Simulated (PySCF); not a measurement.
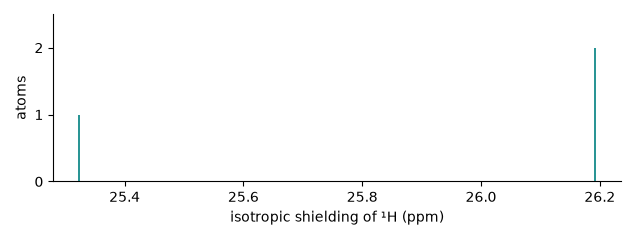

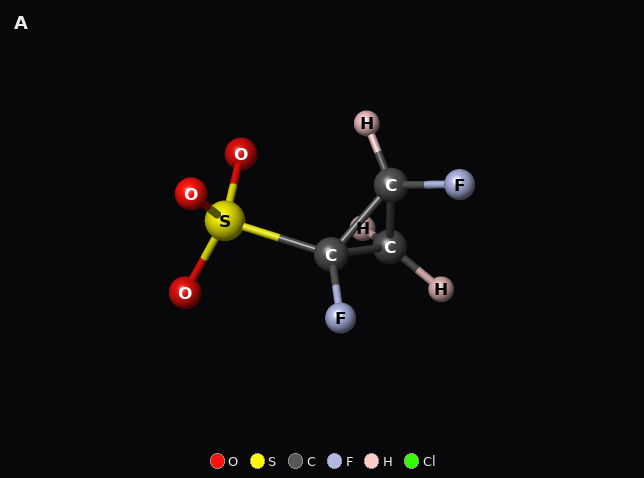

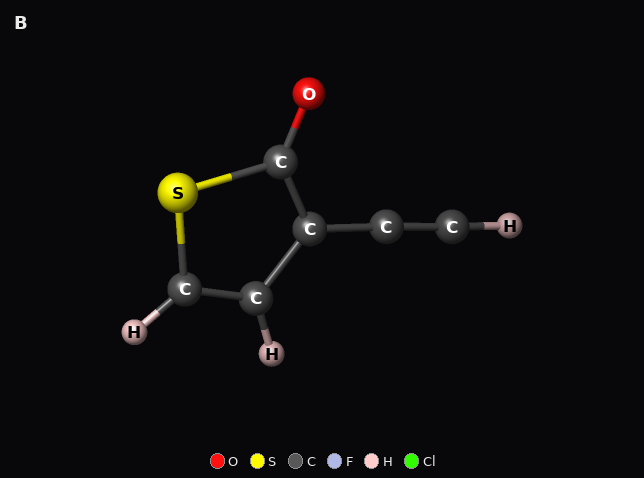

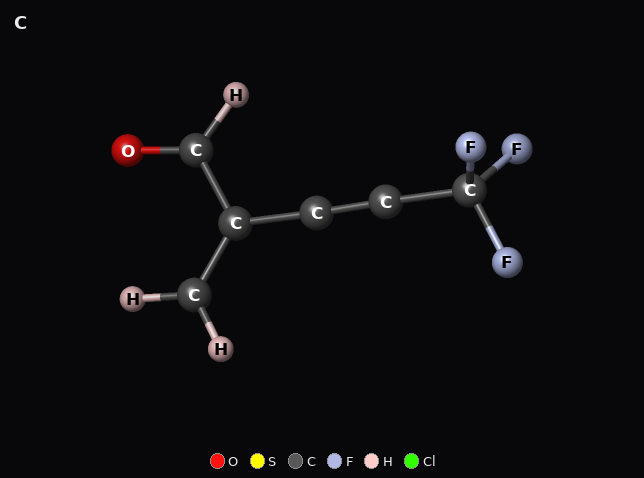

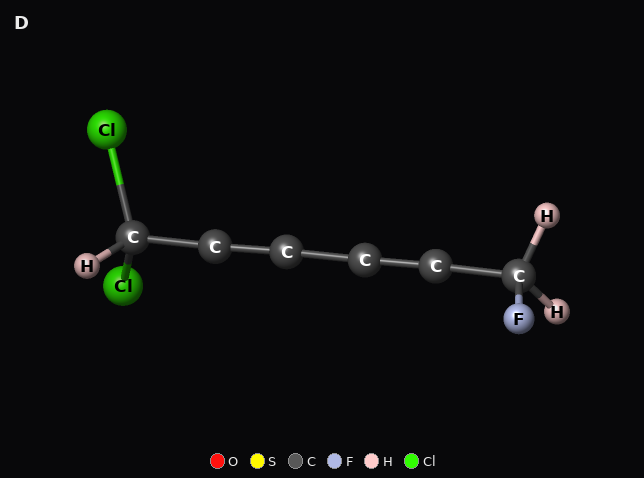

The sticks are computed shieldings of one of the molecules, for one fixed geometry (GFN2-xTB) with near-equal lines merged to their mean. Low shielding means a high chemical shift. Method: GIAO PBE0/pcSseg-1 NMR shielding, non-relativistic, gas phase (PySCF 2.14.0).

**Which molecule gives this pattern?**

D, `FCC#CC#CC(Cl)Cl`. Its 3 H atoms give lines at 25.32, 26.19 (2 atoms) ppm.

Run times: 4 timed runs behind this (PBE0/pcSseg-1 NMR shielding; inputs of 11 to 13 atoms) needed 25 to 36 s of wall time each, on one thread of Arm Neoverse N1 or Arm Neoverse V1. The hosts were shared with other jobs.
